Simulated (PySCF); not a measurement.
**C3H8O2: excited-state calculation**

- system: C3H8O2 (2-methoxyethanol), SMILES COCCO
- method: TDDFT PBE0/def2-SVP, vertical, gas phase, core orbitals frozen in the response (PySCF 2.14.0)

The geometry comes from this level: PBE0-D3(BJ)/def2-SVP.

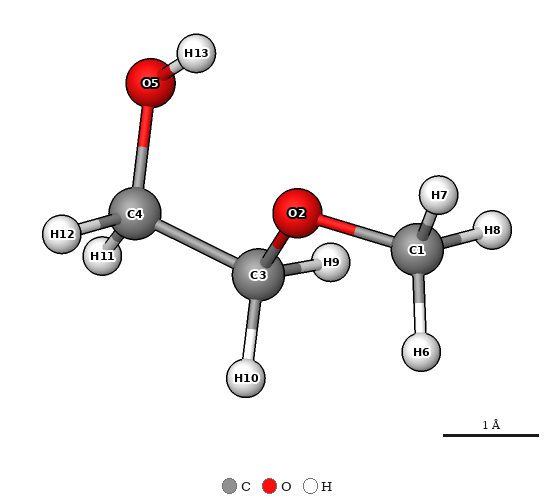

Fig. 1: The structure as given in the input (ball-and-stick view, seen at a tilt; atoms are numbered from 1 in the order of the input). Bond lengths as drawn: C–C 1.51 Å, C–H 1.10 to 1.11 Å, C–O 1.39 to 1.40 Å and H–O 0.97 Å.

Input file
```
{"job": {"kind": "uv", "xc": "PBE0", "basis": "def2-SVP"}, "charge": 0, "multiplicity": 1}
C      1.936694    -0.069003     0.179485
O      0.598115     0.059433     0.545231
C     -0.307383    -0.375324    -0.432430
C     -1.689558    -0.018316     0.063138
O     -1.798372     1.354477     0.295589
H      2.213629    -1.124730    -0.010085
H      2.552556     0.308521     1.007644
H      2.174181     0.513460    -0.732664
H     -0.109926     0.141131    -1.394151
H     -0.217591    -1.467067    -0.607925
H     -2.438496    -0.300975    -0.693793
H     -1.902664    -0.611610     0.976253
H     -1.011201     1.590008     0.803704
```

The first line tells a small driver script what to run in PySCF; the rest is the geometry in Å.

Machine: 1 CPU thread, shared host.

Run as:
```bash
OMP_NUM_THREADS=1 python <driver script> task.json out
```

What the program printed
```
coarse grid: 10392 points
cycle   1  E = -268.9028539296  dE =  5.036e-01  |g| = 7.188e-01  |ddm| = 3.398e+00
cycle   2  E = -268.8121695094  dE =  9.068e-02  |g| = 1.005e+00  |ddm| = 1.522e+00
cycle   3  E = -269.0000802752  dE = -1.879e-01  |g| = 6.120e-02  |ddm| = 9.523e-01
cycle   4  E = -269.0007078669  dE = -6.276e-04  |g| = 2.636e-02  |ddm| = 6.443e-02
cycle   5  E = -269.0008486228  dE = -1.408e-04  |g| = 7.808e-03  |ddm| = 2.658e-02
cycle   6  E = -269.0008586115  dE = -9.989e-06  |g| = 2.307e-03  |ddm| = 7.408e-03
final grid: 99016 points
cycle   7  E = -269.0501898354  dE = -2.010e-05  |g| = 1.067e-02  |ddm| = 2.323e-02
cycle   8  E = -269.0501684816  dE =  2.135e-05  |g| = 1.524e-02  |ddm| = 1.799e-02
cycle   9  E = -269.0502114114  dE = -4.293e-05  |g| = 8.192e-04  |ddm| = 1.099e-02
cycle  10  E = -269.0502115754  dE = -1.640e-07  |g| = 1.163e-04  |ddm| = 9.741e-04
cycle  11  E = -269.0502115778  dE = -2.412e-09  |g| = 5.768e-05  |ddm| = 1.452e-04
cycle  12  E = -269.0502115784  dE = -5.851e-10  |g| = 1.399e-05  |ddm| = 5.495e-05
```

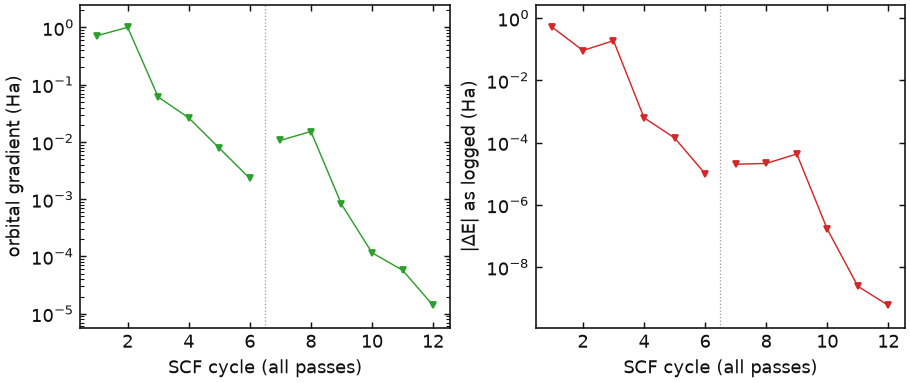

Fig. 2: Convergence of the self-consistent field: orbital gradient and size of the energy change against the SCF cycle. The dotted line marks the change from a coarse to the final integration grid. The first 6 cycles use a coarse grid, the final grid takes over at cycle 7, and the field converges after 12 cycles in all.

```
converged SCF energy = -269.0502115784

Static polarisability (au): isotropic 41.423, principal 36.810 39.921 47.537

Singlet excitations
state   eV       nm        f      main configurations
  1   8.0022    154.9   0.05733   H-1->L 0.98
  2   8.0645    153.7   0.01217   H->L 0.76, H->L+2 0.15, H->L+1 0.08
  3   8.6680    143.0   0.00723   H->L+2 0.78, H->L 0.17
  4   8.9001    139.3   0.04420   H->L+1 0.86
  5   8.9558    138.4   0.00728   H-1->L+1 0.94
  6   9.0612    136.8   0.04390   H-1->L+2 0.89
  7   9.5157    130.3   0.05882   H->L+3 0.81
  8   9.5602    129.7   0.05359   H-1->L+3 0.79
  9   9.7027    127.8   0.00983   H-2->L 0.73, H-1->L+4 0.09
 10   9.7982    126.5   0.01259   H-3->L 0.45, H-1->L+4 0.35

Triplet excitations (Tamm-Dancoff, eV): 7.6346 7.6787 8.3381 8.5364
```

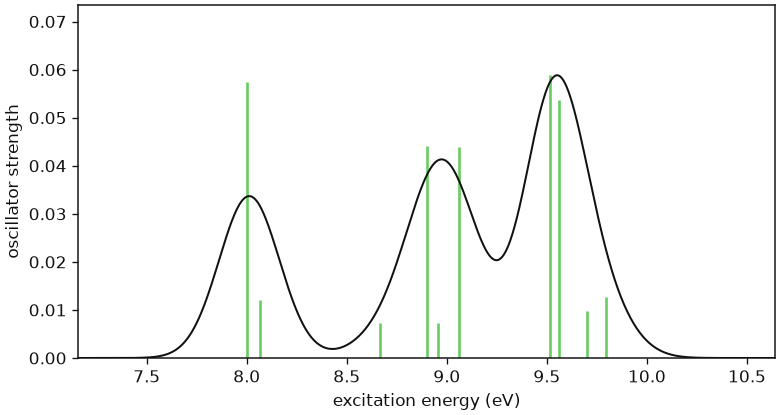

Fig. 3: Computed excitations as sticks (degenerate states added up, dark ones marked on the axis), with a Gaussian envelope of 0.35 eV full width at half maximum, scaled to the tallest. Of the 10 states the lowest lies at 8.00 eV (f = 0.057); the strongest line is at 9.52 eV, or 130 nm (f = 0.059).

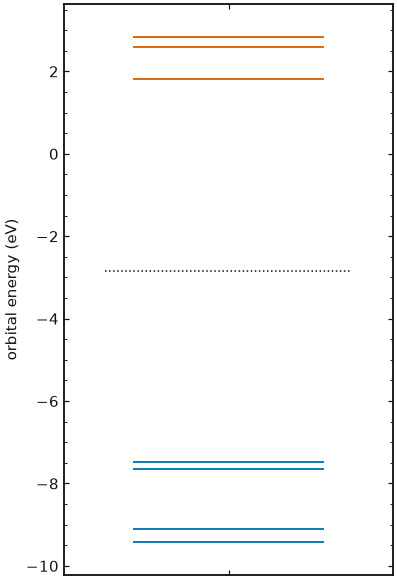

Fig. 4: Orbital energies near the frontier; the dotted line parts filled from empty levels, and levels within 0.02 eV of each other stand side by side. Highest filled −7.48 eV, lowest empty 1.82 eV, 9.30 eV apart.

Results in brief

```csv
quantity,value
outcome,converged
total energy,−269.050212 hartree
HOMO,−7.48 eV
LUMO,1.82 eV
dipole moment,2.39 D
mean polarisability,41.42 a.u.
lowest singlet excitation,8.00 eV
wall time,17 s
peak memory,0.53 GiB
```

Hardware: one thread of Arm Neoverse N1. The machine was shared with other jobs.
